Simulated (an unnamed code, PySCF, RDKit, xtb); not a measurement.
# Isomers of C5H7BO3, a sample narrowed down

Which of a sample of isomers of C5H7BO3 is the most stable in the gas at 298.15 K, and what are its properties? The sample is small against all isomers, and the most stable one of this formula need not be in it.

Plan: many cheap relaxations first (GFN2-xTB), then density-functional screening, relaxation at B3LYP-D3(BJ)/def2-SVP, vibrations (at GFN2-xTB) and a final energy. The numbers are computed, not measured.

### 1 Possible bonding patterns

Isomers were taken from a list of plausible structures; this is a sample, not all of them. That gives 9 candidates.

| label | SMILES | spin |
| --- | --- | --- |
| c163 | Cc1occc1B(O)O | singlet |
| c219 | CC(=O)C1=[O+][BH2-]OC=C1 | singlet |
| c271 | C#C[C@H](C=O)CB(O)O | singlet |
| c409 | COB1CC(=O)C(=O)C1 | singlet |
| c531 | COB(C#CC=O)OC | singlet |
| c532 | O=C1C=CC[C@@H]1B(O)O | singlet |
| c751 | COB(OC)c1cc1=O | singlet |
| c841 | CC(=O)C1=C[C@@H]1B(O)O | singlet |
| c889 | O=C1CCC=C1B(O)O | singlet |

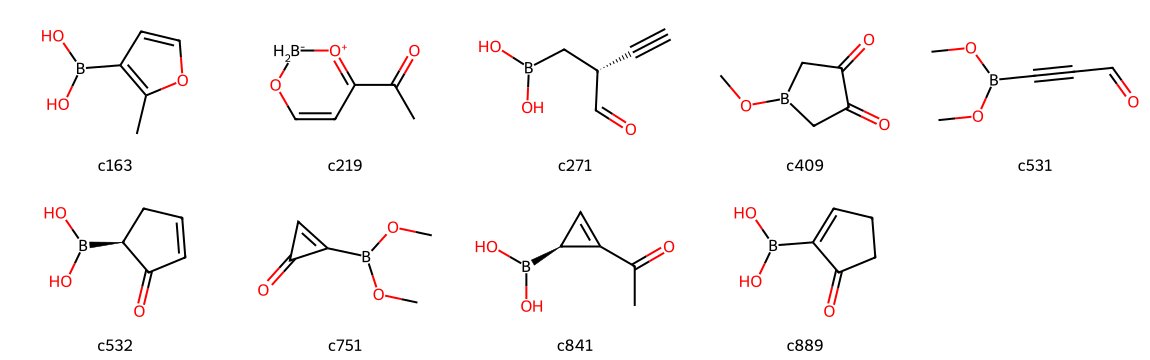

Structural formulas of the candidates.

Candidates are built by distance geometry, with a force field where one applies, in up to four conformers (letters a to d).

### 2 First filter: tight binding

All 20 starts are relaxed the same way. One of them, c163a (taken from a list of plausible isomers, embedded by distance geometry and UFF), in full:

start.xyz reads:

```xyz
16
c163a
C     -0.915014    -0.400865    -1.956342
C     -0.875693    -1.018755    -0.631424
C     -1.470074    -2.130969     1.098007
C     -0.250210    -1.591398     1.389345
C      0.160822    -0.872636     0.303060
B      1.458254     0.018968     0.226950
O     -1.792237    -1.756235    -0.153966
O      2.413341    -0.013292     1.305399
O      1.751763     0.786137    -0.980590
H     -0.044763    -0.676184    -2.532203
H     -0.983272     0.740708    -1.856399
H     -1.832205    -0.697266    -2.481113
H     -2.067712    -2.834374     1.721981
H      0.280433    -1.710909     2.319897
H      2.136275     0.745109     1.895614
H      1.359529     1.636447    -0.818975
```

The run is started by

```bash
$ xtb start.xyz --gfn 2 --opt
```

What it wrote, shortened:

```text
* xtb version 6.7.1
[...]
          :  # basis functions                  43          :
[...]
          :  # electrons                        48          :
[...]
          :  Hamiltonian                  GFN2-xTB          :
[...]
          :  net charge                          0          :
          :  unpaired electrons                  0          :
[...]
   *** convergence criteria satisfied after 13 iterations ***
[...]
   *** GEOMETRY OPTIMIZATION CONVERGED AFTER 24 ITERATIONS ***
[...]
   *** convergence criteria satisfied after 3 iterations ***
[...]
         ::                     SUMMARY                     ::
         :::::::::::::::::::::::::::::::::::::::::::::::::::::
         :: total energy             -27.784494655710 Eh    ::
         :: gradient norm              0.000710464137 Eh/a0 ::
         :: HOMO-LUMO gap              4.385899959027 eV    ::
         ::.................................................::
         :: SCC energy               -28.097353263080 Eh    ::
         :: -> isotropic ES            0.087407108878 Eh    ::
         :: -> anisotropic ES          0.005256567829 Eh    ::
         :: -> anisotropic XC          0.003059499847 Eh    ::
         :: -> dispersion             -0.011061030263 Eh    ::
         :: repulsion energy           0.312858607370 Eh    ::
         :: add. restraining           0.000000000000 Eh    ::
         :: total charge              -0.000000000000 e     ::
         :::::::::::::::::::::::::::::::::::::::::::::::::::::
[...]
        24        2.0000           -0.3682831             -10.0215 (HOMO)
        25                         -0.2071042              -5.6356 (LUMO)
[...]
          | TOTAL ENERGY              -27.784494655710 Eh   |
          | GRADIENT NORM               0.000710464137 Eh/α |
          | HOMO-LUMO GAP               4.385899959027 eV   |
           -------------------------------------------------
[...]
```

### 3 Distinct minima at GFN2-xTB

20 of the 20 relaxations converged; 4 ended on a minimum already found. 16 distinct structures remain:

| label | start | SMILES after | spin | energy (kcal/mol) |
| --- | --- | --- | --- | --- |
| c163a | drawn | Cc1occc1B(O)O | singlet | 0.0 |
| c532d | drawn | O=C1C=CC[C@@H]1B(O)O | singlet | 5.3 |
| c889a | drawn | O=C1CCC=C1B(O)O | singlet | 11.3 |
| c532a | drawn | O=C1C=CC[C@@H]1B(O)O | singlet | 11.6 |
| c219a | drawn | CC(=O)C1=[O+][BH2-]OC=C1 | singlet | 37.7 |
| c409a | drawn | COB1CC(=O)C(=O)C1 | singlet | 48.5 |
| c271c | drawn | C#C[C@H](C=O)CB(O)O | singlet | 55.6 |
| c271d | drawn | C#C[C@H](C=O)CB(O)O | singlet | 57.9 |
| c271b | drawn | C#C[C@H](C=O)CB(O)O | singlet | 58.0 |
| c841a | drawn | CC(=O)C1=C[C@@H]1B(O)O | singlet | 60.9 |
| c841d | drawn | CC(=O)C1=C[C@@H]1B(O)O | singlet | 62.0 |
| c531a | drawn | COB(C#CC=O)OC | singlet | 62.1 |
| c841b | drawn | CC(=O)C1=C[C@@H]1B(O)O | singlet | 62.8 |
| c751a | drawn | COB(OC)c1cc1=O | singlet | 64.2 |
| c841c | drawn | CC(=O)C1=C[C@@H]1B(O)O | singlet | 65.0 |
| c531b | drawn | COB(C#CC=O)OC | singlet | 65.9 |

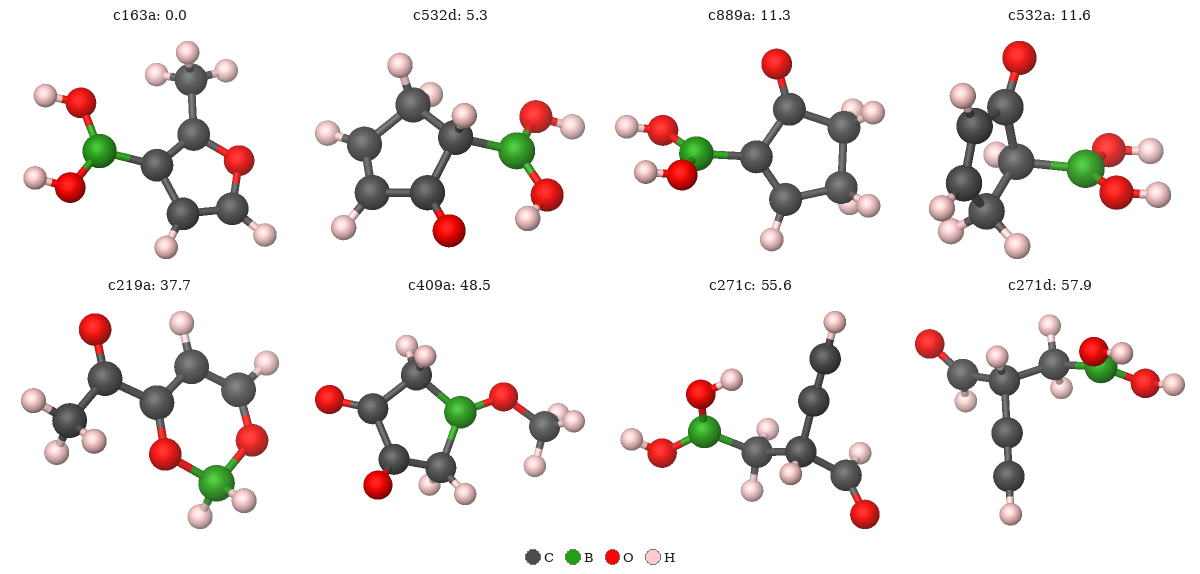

The 8 lowest minima that did not fall apart, with their GFN2-xTB energies in kcal/mol.

### 4 Single points on the low minima

A choice of the minima (the low ones first, few conformers of a pattern, up to a cap) and the lowest that fell apart get a single point at r2SCAN-D4/def2-SVP on the tight-binding geometry, and one at HF/STO-3G for comparison. The lowest singlets are also tried as triplets at the same geometry (label ending in t). The first, c163a:

input.yaml reads:

```yaml
crystal:
  periodic: [false, false, false]
  atoms:
    - {symbol: C, position_ang: [-1.013027, -0.423137, -1.970537]}
    - {symbol: C, position_ang: [-0.879087, -0.997738, -0.606578]}
    - {symbol: C, position_ang: [-1.456255, -2.289668, 1.039652]}
    - {symbol: C, position_ang: [-0.349879, -1.629289, 1.456893]}
    - {symbol: C, position_ang: [0.046749, -0.770812, 0.384282]}
    - {symbol: B, position_ang: [1.259748, 0.201199, 0.364358]}
    - {symbol: O, position_ang: [-1.784935, -1.912516, -0.214120]}
    - {symbol: O, position_ang: [2.066195, 0.246029, 1.457097]}
    - {symbol: O, position_ang: [1.466242, 0.968771, -0.741487]}
    - {symbol: H, position_ang: [-0.191369, -0.755728, -2.602393]}
    - {symbol: H, position_ang: [-0.972933, 0.662043, -1.923234]}
    - {symbol: H, position_ang: [-1.955124, -0.741278, -2.409403]}
    - {symbol: H, position_ang: [-2.083854, -3.021553, 1.508376]}
    - {symbol: H, position_ang: [0.145439, -1.717617, 2.401298]}
    - {symbol: H, position_ang: [2.808061, 0.850580, 1.422086]}
    - {symbol: H, position_ang: [2.223268, 1.555203, -0.717050]}
basis:
  gaussian:
    orbitals: def2-SVP
hamiltonian:
  xc: r2scan
  dispersion: d4
scf:
  lower_state_search: off
```

The run is started by

```bash
$ dft run input.yaml --threads 4 --pin off --max-ram 7830MiB --events-out events.jsonl --progress --plain --runs-dir runs
```

What it wrote, shortened:

```text
Warning: RAYON_NUM_THREADS=4 ignored (pool sized by the plan → 4); use --threads N
Functional definition: r2SCAN
  name "r2SCAN"
[...]
1779 factors; their error is unknown
[...]
mean field -12103.56121106 eV, -444.7976704181 hartree, gradient 5.9e-6 eV, S^2 0.000000; 0 other end points of the search recorded, 0 dependent functions left out
reference -12103.56122262 eV, -444.7976708429 hartree; 33, 33 occupied and 128, 128 virtual orbitals, 1779 factors
Total energy: -12103.67021852 eV, -444.8016763682 hartree
Checks for a lower state left out: stability, starts, cluster_reference, orbital_swaps, neighbouring_geometries, increment
```

Run time: 2.6 s. Hardware: 4 threads of Arm Neoverse V1, shared host; peak memory 0.22 GiB.

Relative energies in kcal/mol, each column from its lowest structure that stays in one piece:

| label | SMILES | spin | GFN2-xTB | HF/STO-3G | r2SCAN-D4/def2-SVP |
| --- | --- | --- | --- | --- | --- |
| c532d | O=C1C=CC[C@@H]1B(O)O | singlet | 5.3 | 7.2 | 0.0 |
| c163a | Cc1occc1B(O)O | singlet | 0.0 | 0.0 | 7.1 |
| c889a | O=C1CCC=C1B(O)O | singlet | 11.3 | 9.4 | 9.3 |
| c532a | O=C1C=CC[C@@H]1B(O)O | singlet | 11.6 | 14.0 | 9.7 |
| c532dt | O=C1C=CC[C@@H]1B(O)O | triplet | – | – | 77.9 |
| c889at | O=C1CCC=C1B(O)O | triplet | – | – | 83.3 |
| c163at | Cc1occc1B(O)O | triplet | – | – | 94.0 |

### 5 Third filter: density-functional geometries

3 candidates are relaxed at B3LYP-D3(BJ)/def2-SVP (chosen among the lowest in one piece). The first, c532d:

input.yaml reads:

```yaml
crystal:
  periodic: [false, false, false]
  atoms:
    - symbol: C
      position_ang: [0.156365, -1.708803, -0.152310]
    - symbol: C
      position_ang: [-0.084788, -2.430097, 1.096715]
    - symbol: C
      position_ang: [0.591076, -1.859784, 2.095413]
    - symbol: C
      position_ang: [1.390269, -0.682859, 1.653743]
    - symbol: C
      position_ang: [1.091067, -0.565270, 0.156710]
    - symbol: B
      position_ang: [0.395753, 0.808433, -0.362440]
    - symbol: O
      position_ang: [-0.337335, -1.925342, -1.244845]
    - symbol: O
      position_ang: [0.580070, 1.934814, 0.354132]
    - symbol: O
      position_ang: [-0.340974, 0.811473, -1.486694]
    - symbol: H
      position_ang: [-0.729627, -3.288676, 1.153504]
    - symbol: H
      position_ang: [0.583834, -2.178168, 3.124945]
    - symbol: H
      position_ang: [2.452230, -0.836257, 1.856457]
    - symbol: H
      position_ang: [1.088125, 0.217895, 2.191832]
    - symbol: H
      position_ang: [1.995823, -0.690869, -0.443980]
    - symbol: H
      position_ang: [0.152198, 2.708359, -0.015401]
    - symbol: H
      position_ang: [-0.472256, -0.067624, -1.872064]
basis:
  gaussian: {orbitals: def2-SVP}
magnetization: {spin_polarized: false}
hamiltonian: {xc: {name: B3LYP}, dispersion: d3bj}
scf: {lower_state_search: off}
relax: {f_tol: 0.006}
```

The run is started by

```bash
$ dft run input.yaml --threads 4 --pin off --max-ram 7830MiB --events-out events.jsonl --progress --plain --runs-dir runs
```

What it wrote:

```text
Warning: RAYON_NUM_THREADS=4 ignored (pool sized by the plan → 4); use --threads N
The last accepted step is kept in runs//last_step.txt (removed where the run ends without a failure and the disk answers)
Functional definition: B3LYP
  name "B3LYP"
  parameter a0 = 0.2
  parameter ax = 0.72
  parameter ac = 0.81
  exchange = (1 - a0 - ax)*slater_x + ax*b88_x + a0*exact_x
  correlation = (1 - ac)*vwn_rpa_c + ac*lyp_c
these checks for a lower state are left out or cut short: stability, starts, cluster_reference, orbital_swaps, neighbouring_geometries, increment
1811 factors; integrals over basis functions are off by at most 3.0e-4 eV
mean field evaluation 1: about -12097.2833 eV, gradient 8.2e1 eV
mean field evaluation 2: about -12088.8841 eV, gradient 1.1e2 eV
mean field evaluation 4: about -12110.3733 eV, gradient 6.4e0 eV
mean field evaluation 8: about -12110.5186 eV, gradient 5.6e-1 eV
mean field evaluation 16: about -12110.5192 eV, gradient 1.0e-4 eV
mean field -12110.51922478 eV, -445.0533727059 hartree, gradient 2.3e-6 eV, S^2 0.000000; 0 other end points of the search recorded, 0 dependent functions left out
the calculation of the forces begins
reference -12110.51948372 eV, -445.0533822217 hartree; 33, 33 occupied and 128, 128 virtual orbitals, 1811 factors
relax step   1: F+E_penalty+E_count = -12111.23301935 eV  Δ(F+E_penalty+E_count) = +0.000e0 eV  max|allowed force component| = 8.274e-1 eV/Å  Δτ_max = 0.0000 Å  (18 SCF iters, accepted)
these checks for a lower state are left out or cut short: stability, starts, cluster_reference, orbital_swaps, neighbouring_geometries, increment
1811 factors; integrals over basis functions are off by at most 3.2e-4 eV
mean field -12110.57794623 eV, -445.0555306792 hartree, gradient 1.6e-6 eV, S^2 0.000000; 0 other end points of the search recorded, 0 dependent functions left out
the calculation of the forces begins
reference -12110.57820677 eV, -445.0555402542 hartree; 33, 33 occupied and 128, 128 virtual orbitals, 1811 factors
relax step   2: F+E_penalty+E_count = -12111.28909716 eV  Δ(F+E_penalty+E_count) = -5.608e-2 eV  max|allowed force component| = 4.777e-1 eV/Å  Δτ_max = 0.0276 Å  (23 SCF iters, accepted)
these checks for a lower state are left out or cut short: stability, starts, cluster_reference, orbital_swaps, neighbouring_geometries, increment
1811 factors; integrals over basis functions are off by at most 3.3e-4 eV
mean field evaluation 32: about -12110.5897 eV, gradient 1.1e-4 eV
mean field -12110.58965069 eV, -445.0559608104 hartree, gradient 1.9e-6 eV, S^2 0.000000; 0 other end points of the search recorded, 0 dependent functions left out
the calculation of the forces begins
reference -12110.58991324 eV, -445.0559704589 hartree; 33, 33 occupied and 128, 128 virtual orbitals, 1811 factors
relax step   3: F+E_penalty+E_count = -12111.29896011 eV  Δ(F+E_penalty+E_count) = -9.863e-3 eV  max|allowed force component| = 2.002e-1 eV/Å  Δτ_max = 0.0601 Å  (22 SCF iters, accepted)
[... from here on, the SCF cycles and remarks between the steps are left out ...]
relax step   4: F+E_penalty+E_count = -12111.30185941 eV  Δ(F+E_penalty+E_count) = -2.899e-3 eV  max|allowed force component| = 1.346e-1 eV/Å  Δτ_max = 0.0373 Å  (22 SCF iters, accepted)
relax step   5: F+E_penalty+E_count = -12111.30492753 eV  Δ(F+E_penalty+E_count) = -3.068e-3 eV  max|allowed force component| = 9.473e-2 eV/Å  Δτ_max = 0.0195 Å  (22 SCF iters, accepted)
relax step   6: F+E_penalty+E_count = -12111.30615273 eV  Δ(F+E_penalty+E_count) = -1.225e-3 eV  max|allowed force component| = 3.379e-2 eV/Å  Δτ_max = 0.0093 Å  (23 SCF iters, accepted)
relax step   7: F+E_penalty+E_count = -12111.30664181 eV  Δ(F+E_penalty+E_count) = -4.891e-4 eV  max|allowed force component| = 1.711e-2 eV/Å  Δτ_max = 0.0139 Å  (23 SCF iters, accepted)
relax step   8: F+E_penalty+E_count = -12111.30712917 eV  Δ(F+E_penalty+E_count) = -4.874e-4 eV  max|allowed force component| = 2.749e-2 eV/Å  Δτ_max = 0.0252 Å  (22 SCF iters, accepted)
relax step   9: F+E_penalty+E_count = -12111.14843255 eV  Δ(F+E_penalty+E_count) = +1.587e-1 eV  max|allowed force component| = 1.628e0 eV/Å  Δτ_max = 0.0662 Å  (21 SCF iters, rejected (line search))
relax step  10: F+E_penalty+E_count = -12111.30715552 eV  Δ(F+E_penalty+E_count) = -2.635e-5 eV  max|allowed force component| = 7.010e-2 eV/Å  Δτ_max = 0.0115 Å  (23 SCF iters, accepted)
relax step  11: F+E_penalty+E_count = -12111.30743921 eV  Δ(F+E_penalty+E_count) = -2.837e-4 eV  max|allowed force component| = 1.694e-2 eV/Å  Δτ_max = 0.0192 Å  (23 SCF iters, accepted)
relax step  12: F+E_penalty+E_count = -12111.30745514 eV  Δ(F+E_penalty+E_count) = -1.593e-5 eV  max|allowed force component| = 9.980e-3 eV/Å  Δτ_max = 0.0051 Å  (15 SCF iters, accepted)
relax step  13: F+E_penalty+E_count = -12111.30745360 eV  Δ(F+E_penalty+E_count) = +1.540e-6 eV  max|allowed force component| = 1.288e-2 eV/Å  Δτ_max = 0.0031 Å  (14 SCF iters, rejected (line search))
these checks for a lower state are left out or cut short: stability, starts, cluster_reference, orbital_swaps, neighbouring_geometries, increment
1811 factors; integrals over basis functions are off by at most 3.3e-4 eV
mean field -12110.59885891 eV, -445.0562992063 hartree, gradient 1.7e-6 eV, S^2 0.000000; 0 other end points of the search recorded, 0 dependent functions left out
the calculation of the forces begins
reference -12110.59912318 eV, -445.0563089179 hartree; 33, 33 occupied and 128, 128 virtual orbitals, 1811 factors
relax step  14: F+E_penalty+E_count = -12111.30746686 eV  Δ(F+E_penalty+E_count) = -1.172e-5 eV  max|allowed force component| = 1.389e-3 eV/Å  Δτ_max = 0.0011 Å  (14 SCF iters, accepted)
Total energy: -12111.30773113 eV, -445.0823497798 hartree
Atom 0 at     0.101218    -1.695984    -0.140454 Å, force    -0.000700     0.000484     0.000492 eV/Å
Atom 1 at    -0.051517    -2.499381     1.089002 Å, force     0.000027    -0.000351    -0.000739 eV/Å
Atom 2 at     0.627942    -1.917537     2.095324 Å, force    -0.000347     0.000097     0.000799 eV/Å
Atom 3 at     1.341400    -0.658800     1.677912 Å, force     0.000524    -0.000120    -0.000176 eV/Å
Atom 4 at     1.032112    -0.530412     0.176743 Å, force    -0.000208    -0.000347    -0.000246 eV/Å
Atom 5 at     0.424760     0.837460    -0.381557 Å, force     0.000316     0.000277     0.001389 eV/Å
Atom 6 at    -0.444615    -1.882826    -1.217885 Å, force    -0.000308    -0.000694    -0.000812 eV/Å
Atom 7 at     0.669322     1.992484     0.297371 Å, force     0.000143    -0.000577    -0.001153 eV/Å
Atom 8 at    -0.313175     0.837840    -1.516573 Å, force    -0.000231     0.000548    -0.000124 eV/Å
Atom 9 at    -0.660314    -3.402835     1.134751 Å, force     0.000838     0.000776    -0.000018 eV/Å
Atom 10 at     0.659452    -2.291344     3.122543 Å, force    -0.000138     0.000182    -0.000177 eV/Å
Atom 11 at     2.421289    -0.726969     1.894424 Å, force     0.000462     0.000227     0.000266 eV/Å
Atom 12 at     0.976718     0.207151     2.257467 Å, force    -0.000011    -0.000207     0.000082 eV/Å
Atom 13 at     1.942658    -0.690958    -0.432132 Å, force    -0.000444     0.000219     0.000536 eV/Å
Atom 14 at     0.255182     2.752070    -0.135533 Å, force    -0.000056    -0.000476     0.000257 eV/Å
Atom 15 at    -0.470600    -0.082735    -1.815686 Å, force     0.000133    -0.000038    -0.000375 eV/Å
Dipole moment:     0.247563    -0.012172     0.518209 e Å
Checks for a lower state left out: stability, starts, cluster_reference, orbital_swaps, neighbouring_geometries, increment
```

Run time: 44 s. Hardware: 4 threads of Arm Neoverse V1, shared host; peak memory 0.49 GiB.

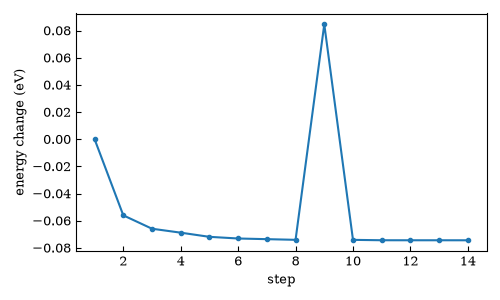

Energy along the run, all evaluated steps.

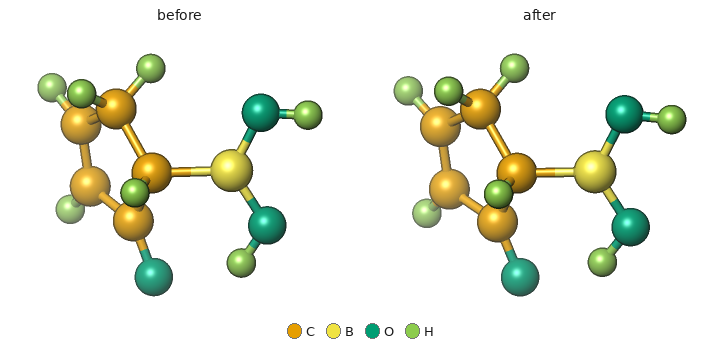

Before and after, at one scale.

After the run. Bond lengths: C1–C2 1.477 Å, C2–C3 1.346 Å, C3–C4 1.506 Å, C1–C5 1.525 Å, C4–C5 1.538 Å, C5–B6 1.597 Å, C1–O7 1.222 Å, B6–O8 1.362 Å, B6–O9 1.354 Å, C2–H10 1.090 Å, C3–H11 1.094 Å, C4–H12 1.103 Å, C4–H13 1.104 Å, C5–H14 1.107 Å, O8–H15 0.967 Å, O9–H16 0.981 Å. Some angles: C1–C2–C3 109.6°, C2–C1–C5 107.8°, C2–C1–O7 127.2°, C5–C1–O7 124.9°, C2–C3–C4 113.1°, C3–C4–C5 104.2°, C1–C5–C4 105.2°, C1–C5–B6 110.5°, C4–C5–B6 119.3°, C5–B6–O8 118.9°.

### 6 After refinement

| label | spin | r2SCAN-D4/def2-SVP (kcal/mol) | B3LYP-D3(BJ)/def2-SVP, relaxed (kcal/mol) | time |
| --- | --- | --- | --- | --- |
| c532d | singlet | 0.0 | 0.0 | 44 s |
| c163a | singlet | 7.1 | 7.1 | 84 s |
| c889a | singlet | 9.3 | 8.2 | 80 s |

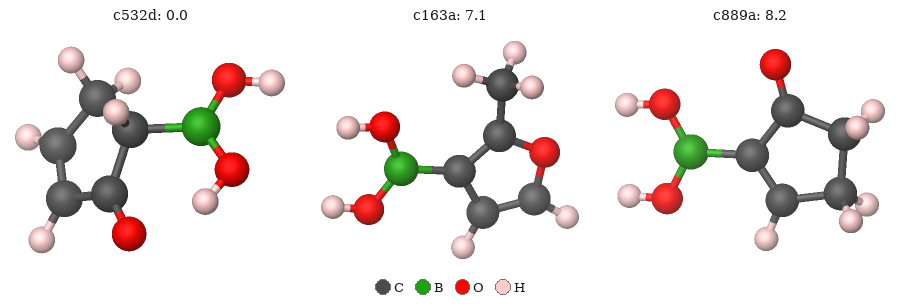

The relaxed structures, with energies at B3LYP-D3(BJ)/def2-SVP in kcal/mol.

(Continued in part 2 of 3.)
